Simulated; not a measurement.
NaH

Input file:

```
crystal:
  lattice:
    - [3.1356092921, 0.0, 0.0]
    - [-1.5678046461, 2.8744758159, 0.0]
    - [0.0, 0.0, 5.8309537849]
  atoms:
    - { symbol: Na, position: [0.0, 0.0, 0.0] }
    - { symbol: Na, position: [0.0, 0.0, 0.5] }
    - { symbol: H, position: [0.3305132188, 0.6610264376, 0.25] }
    - { symbol: H, position: [0.6694867812, 0.3389735624, 0.75] }
kpoints:
  mp_grid: { grid: [12, 12, 4] }
  band_path:
    path:
      - [0.0, 0.0, 0.0]
      - [0.5, 0.0, 0.0]
      - [0.3333333333, 0.3333333333, 0.0]
      - [0.0, 0.0, 0.5]
      - [0.5, 0.0, 0.5]
      - [0.3333333333, 0.3333333333, 0.5]
      - [0.0, -0.5, 0.25]
      - [0.471354, 0.263021, 0.0]
    npoints: 1
hamiltonian:
  xc: pbe
scf:
  occupations: { method: fermi_dirac, width: 0.02 }
  n_extra_bands: 5
output:
  forces: true
  stress: true
  eigenvalues: true
  write_density: true
  write_potential: true
  elf: true
  volumetric_format: npy
```

Run with:

```sh
dft run input.yaml --threads 4 --pin off --max-ram 3686MiB --backend cpu --events-out ev --progress --plain --runs-dir out
```

Below, planes, directions and counts refer to the conventional cell (a = 3.14 Å, b = 5.75 Å, c = 5.83 Å, α = 90.00°, β = 90.00°, γ = 90.00°).

Space group Cmcm; started from the NiAs prototype, which need not be the ambient phase; changed on purpose from its base cell (uniaxial x strain -5.5%); computed pressure about 2 GPa in this cell.

Level of theory: DFT, PBE, plane waves, PAW.

### What can the converged valence pseudo-density and electron localisation function tell about the bonding?

Na–H (2.39 Å): the density is about 0.08 e/Å³ at the midpoint; the ELF climbs to about 1 towards the hydrogen: a hydride-like H with a filled shell, bound largely ionically.

### Does the calculation give a band gap?

It is gapped, with a Kohn–Sham gap of 3.2 eV on the k-point mesh, an upper bound to the gap of this method.

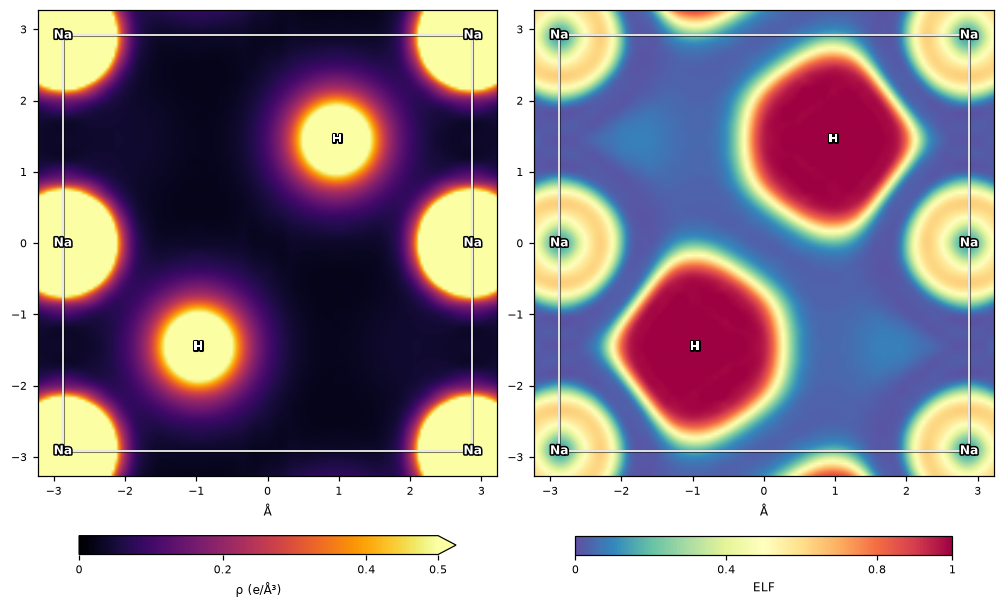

Computed valence pseudo-density and electron localisation function on the (100) plane of the conventional cell, in this order. 

The PBE single point behind this (4 atoms in its input) needed 5.5 s of wall time on 4 threads (processor not recorded). The program was a development build.
